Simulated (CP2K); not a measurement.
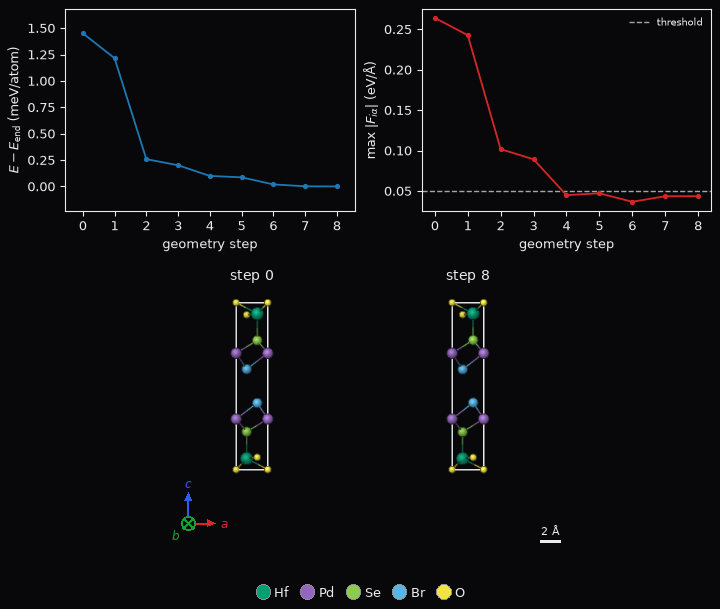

First and last geometry of a relaxation of crystalline Hf₂Pd₂Se₂Br₂O₃ (a generated structure, set up in P-3m1), with the history of the run. A ball-and-stick model of the cell of the calculation, seen along the b axis.

The run lets cell and atoms move.

Theory: CP2K 2026.2, Kohn-Sham DFT of a periodic cell, PBE, GTH-PBE with UZH-TZVP basis. Settings: k-point mesh 6 × 6 × 2; occupations fermi-dirac; smearing width 0.05 eV; target pressure 0 GPa; optimiser BFGS; no spin polarisation.

### Did the run converge, and what did it change?

It converged. The largest moves relative to the cell, 0.033 Å, are those of Br atoms. Largest moves by element: Br 0.033 Å, Se 0.029 Å, O 0.014 Å, Hf 0.009 Å, Pd 0.008 Å. Cell: a = b 3.726 → 3.713 Å (−0.4 %), c 17.009 → 17.015 Å (0.0 %). Volume −0.7 %. Among the contacts that change: Hf–O 2.369 → 2.347 Å, Hf–Hf 3.113 → 3.092 Å, Hf–Se 2.727 → 2.707 Å, Pd–Se 2.514 → 2.528 Å. Within 0.06 Å the space group is P-3m1 at the start and P-3m1 at the end; at a tighter tolerance small leftover displacements or strains of the cell lower it. The energy falls by 1.5 meV per atom in 8 geometry steps. Largest force component: 0.26 eV/Å at the start, 0.044 eV/Å at the end.

Limits of the set-up: layers or molecules are held without a dispersion correction, so their spacing is unreliable.

The PBE cell relaxation behind this (11 atoms in its input) took 7.7 min (wall time) on 6 MPI ranks of Intel Xeon Platinum 8488C (Sapphire Rapids). Command: `OMP_NUM_THREADS=1 mpirun -n 6 cp2k.psmp -i hf2pd2se2br2o3_vcrelax.inp -o hf2pd2se2br2o3_vcrelax.out`. The host was shared with other jobs.
